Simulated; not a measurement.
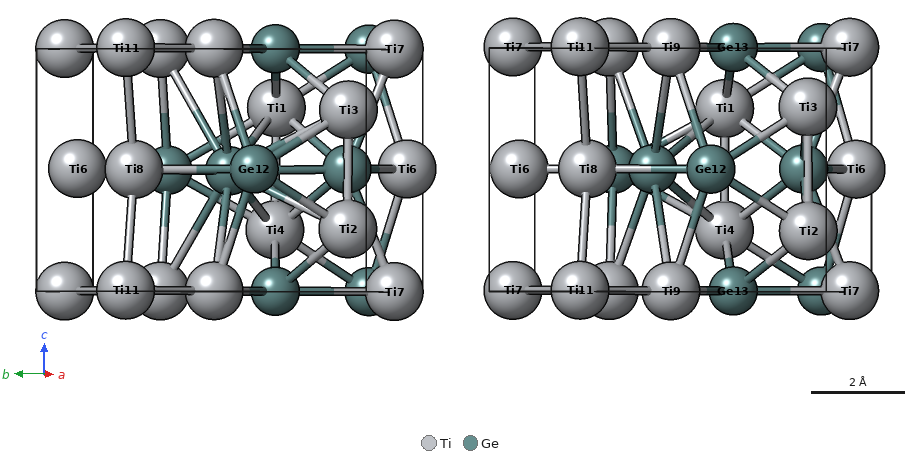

Two geometries of solid Ti₅Ge₃ (a generated structure, set up in P1) (coarse preliminary run), drawn at one scale. One is the start of a relaxation, the other its converged end. Style: ball-and-stick. Shown: the cell of the calculation (origin shifted), from a free direction.

These are results of an electronic-structure code, DFT PBE, scalar-relativistic, plane waves, PAW, not measurements. Set-up: plane-wave cutoff 420 eV; k-point mesh 2 × 2 × 3; occupations gaussian; smearing width 0.1 eV; mesh shifted by (0.5, 0.5, 0); no spin polarisation; cell and atoms relaxed; force threshold 0.04 eV/Å; at most 50 steps.

Question: Which of the two is the end point?

Answer: The right one is the relaxed one. Case: Ge and Ti exchanged on 1 pairs of sites drawn at random in a supercell of the crystal. The energy falls by 76.6 meV per atom in 6 accepted moves (7 points after the start). The largest force component goes from 1.8 to 0.02 eV/Å. Pressure: 3.81 GPa at the start and −0.02 GPa at the end. The SCF was repeated once at an unchanged geometry on a basis and grid sized afresh for the cell, which shifted the energy by 0.1 meV per atom at most. A Ge atom moves most relative to the cell: 0.63 Å along [2 3 0]. By element the largest moves are Ge 0.63 Å, Ti 0.33 Å. The volume changes by +2.6 %, with a 7.583 → 7.412 Å (−2.3 %), b 7.583 → 7.630 Å (+0.6 %), c 5.218 → 5.237 Å (+0.4 %), γ 120.0° → 115.8°. Among the contacts that change: Ge–Ti 3.143 → 3.978 Å, Ge–Ti 3.178 → 3.969 Å, Ge–Ge 2.700 → 3.311 Å, Ge–Ti 3.274 → 2.696 Å. Bond angles that change, for instance: Ti–Ti–Ti 137.0° → 121.1°, Ge–Ti–Ge 161.4° → 176.4°, Ge–Ti–Ge 100.8° → 90.6°. The space group stays P1 (No. 1). Cost: 70 s on 4 threads of Intel(R) Xeon(R) Processor @ 2.70GHz, on a shared host, peak memory 0.99 GiB.

Limits of the set-up: the k-point mesh is coarse for a cell with partly filled bands.
